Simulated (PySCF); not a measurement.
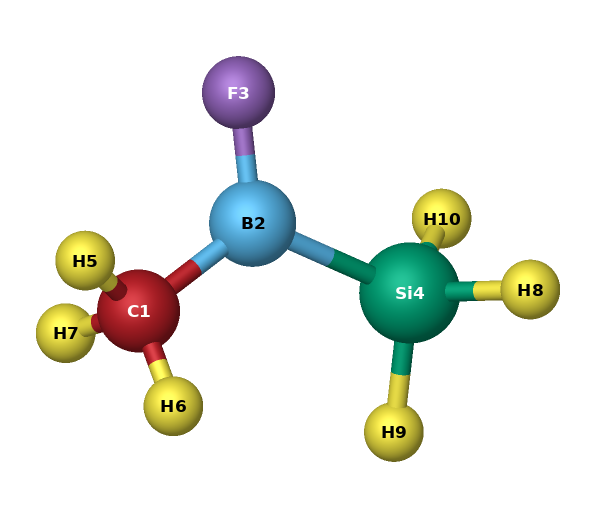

Every bond is drawn as one stick. The computed structure is the end point of a GFN2-xTB optimisation. No frequency run is at hand to confirm it as a minimum. Computed with PBE0/pcSseg-1 (PySCF 2.14.0).

Which bond has the highest Mayer bond order?

Answer. B2–F3, 1.14, at a length of 1.328 Å.

List the Mayer bond orders of C1–B2, C1–H5, C1–H6, C1–H7, B2–F3, B2–Si4, Si4–H8, Si4–H9, Si4–H10.

```
   bond  Mayer order  length (Å)
  C1–B2         1.01       1.580
  C1–H5         0.96       1.088
  C1–H6         0.96       1.087
  C1–H7         0.94       1.092
  B2–F3         1.14       1.328
 B2–Si4         0.93       1.982
 Si4–H8         0.95       1.470
 Si4–H9         0.95       1.469
Si4–H10         0.95       1.468
```

The geometry is semi-empirical. Around B, Si such bond lengths and angles can be off by a tenth of an ångström or more and by several degrees, and values that hang on the shape move with them.

Timing: the PBE0/pcSseg-1 NMR shielding run behind this (10 atoms in its input) took 10 s on one thread of Arm Neoverse V1, with a peak memory of 0.47 GiB. The host was shared, so the time is rough.
